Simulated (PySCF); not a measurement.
# C3H4F2O: spin–spin coupling calculation

The run: spin–spin coupling calculation of C3H4F2O. Method and program: PBE0/6-31++G** indirect spin-spin coupling, non-relativistic, gas phase (PySCF 2.14.0).

Some settings of this run were made unusual or wrong on purpose. The geometry comes from this level: GFN2-xTB.

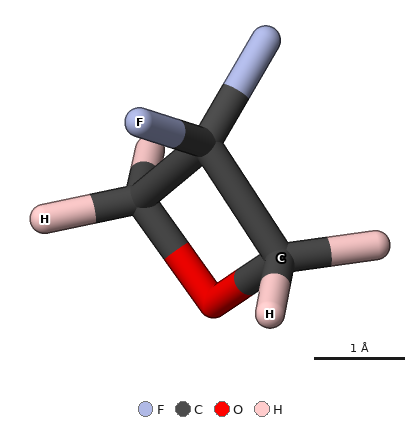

**Figure 1.** The structure as given in the input (stick view, seen at a tilt). Bond lengths as drawn: C–C 1.53 Å, C–F 1.35 Å, C–H 1.09 Å and C–O 1.43 Å.

Input file:
```
{"job": {"kind": "j", "xc": "PBE0", "basis": "6-31++G**", "scf": {"max_cycle": 91}}, "charge": 0, "multiplicity": 1}
F     -0.445619     1.709845     0.667744
C     -0.267533     0.662926    -0.170272
F     -0.686599     1.091727    -1.382898
C      1.101870    -0.010064    -0.129124
O      0.499487    -1.230610     0.308915
C     -0.820220    -0.680168     0.299889
H      1.588603    -0.108076    -1.101548
H      1.789682     0.407425     0.608900
H     -1.274034    -0.661032     1.292863
H     -1.476754    -1.177320    -0.416996
```

The first line tells a small driver script what to run in PySCF; the rest is the geometry in Å.

Run as:
```bash
OMP_NUM_THREADS=1 python <driver script> task.json out
```

Output:
```
final grid: 89528 points
cycle   1  E = -391.0963552984  dE =  9.754e-01  |g| = 7.779e-01  |ddm| = 3.077e+00
cycle   2  E = -390.9453592385  dE =  1.510e-01  |g| = 1.220e+00  |ddm| = 1.952e+00
cycle   3  E = -391.2058282460  dE = -2.605e-01  |g| = 7.019e-02  |ddm| = 1.215e+00
cycle   4  E = -391.2064352633  dE = -6.070e-04  |g| = 4.434e-02  |ddm| = 8.349e-02
cycle   5  E = -391.2067947504  dE = -3.595e-04  |g| = 7.649e-03  |ddm| = 4.027e-02
cycle   6  E = -391.2068036300  dE = -8.880e-06  |g| = 3.011e-03  |ddm| = 8.767e-03
cycle   7  E = -391.2068056451  dE = -2.015e-06  |g| = 1.085e-04  |ddm| = 3.409e-03
cycle   8  E = -391.2068056482  dE = -3.188e-09  |g| = 5.509e-05  |ddm| = 2.703e-04
cycle   9  E = -391.2068056489  dE = -6.581e-10  |g| = 1.104e-05  |ddm| = 7.009e-05
converged SCF energy = -391.2068056489

Indirect spin-spin couplings (Hz)
  i      j    bonds     total        FC       PSO       DSO        SD
  0 F    1 C    1   -240.000  -237.519   -12.477     1.320     8.676
  0 F    2 F    2    201.249   115.890    32.116    -0.257    53.501
  0 F    3 C    2     21.703    20.884    -0.464     0.008     1.274
  0 F    4 O    3      5.496     3.334     1.381     0.159     0.622
  0 F    5 C    2     21.703    20.890    -0.466     0.008     1.271
  0 F    6 H    3     11.856    12.678     0.771    -1.615     0.023
  0 F    7 H    3      9.917     9.744     0.239     0.394    -0.459
  0 F    8 H    3      9.884     9.709     0.241     0.394    -0.459
  0 F    9 H    3     11.848    12.669     0.771    -1.615     0.023
  1 C    2 F    1   -239.922  -237.453   -12.468     1.320     8.679
  1 C    3 C    1     62.449    62.223    -0.145     0.371         -
  1 C    4 O    2     -5.403    -5.080    -0.272    -0.051         -
  1 C    5 C    1     62.453    62.226    -0.144     0.371         -
  1 C    6 H    2     -3.537    -3.816     0.162     0.117         -
  1 C    7 H    2     -3.534    -3.812     0.162     0.117         -
  1 C    8 H    2     -3.530    -3.808     0.161     0.117         -
  1 C    9 H    2     -3.532    -3.810     0.162     0.116         -
  2 F    3 C    2     21.724    20.916    -0.469     0.009     1.269
  2 F    4 O    3      5.478     3.320     1.372     0.159     0.626
  2 F    5 C    2     21.596    20.780    -0.463     0.008     1.270
  2 F    6 H    3      9.912     9.738     0.239     0.394    -0.459
  2 F    7 H    3     11.883    12.706     0.769    -1.615     0.022
  2 F    8 H    3     11.890    12.714     0.770    -1.616     0.022
  2 F    9 H    3      9.927     9.753     0.242     0.390    -0.458
  3 C    4 O    1      9.010    11.761    -2.613    -0.138         -
  3 C    5 C    2     -0.878    -0.466    -0.452     0.040         -
  3 C    6 H    1    168.116   167.336    -0.289     1.068         -
  3 C    7 H    1    168.057   167.277    -0.288     1.068         -
  3 C    8 H    3      2.259     2.546     0.134    -0.422         -
  3 C    9 H    3      2.286     2.574     0.135    -0.423         -
  4 O    5 C    1      9.016    11.766    -2.613    -0.138         -
  4 O    6 H    2     -6.223    -5.562    -0.765     0.104         -
  4 O    7 H    2     -6.211    -5.549    -0.766     0.104         -
  4 O    8 H    2     -6.216    -5.554    -0.766     0.104         -
  4 O    9 H    2     -6.220    -5.558    -0.765     0.104         -
  5 C    6 H    3      2.281     2.568     0.135    -0.423         -
  5 C    7 H    3      2.265     2.553     0.134    -0.422         -
  5 C    8 H    1    168.069   167.289    -0.288     1.068         -
  5 C    9 H    1    168.075   167.296    -0.288     1.068         -
  6 H    7 H    2    -11.927   -11.437     1.664    -2.154         -
  6 H    8 H    4     -2.524    -1.626     1.735    -2.634         -
  6 H    9 H    4     -1.050    -0.662     0.753    -1.140         -
  7 H    8 H    4     -1.058    -0.672     0.750    -1.135         -
  7 H    9 H    4     -2.523    -1.624     1.736    -2.634         -
  8 H    9 H    2    -11.958   -11.469     1.664    -2.153         -
```

Outcome:

| quantity | value |
| --- | --- |
| outcome | converged |
| total energy | −391.206806 hartree |
| HOMO | −8.06 eV |
| LUMO | 0.09 eV |
| dipole moment | 0.41 D |
| hardware | 1 CPU thread, shared host |
| wall time | 11 s |
| peak memory | 0.56 GiB |

Diagnosis:

Some settings of this run were drawn to be unusual or wrong. It converged; results that depend on the unusual settings are not reference values.

Hardware used: one thread of Arm Neoverse V2. The machine was shared with other jobs.
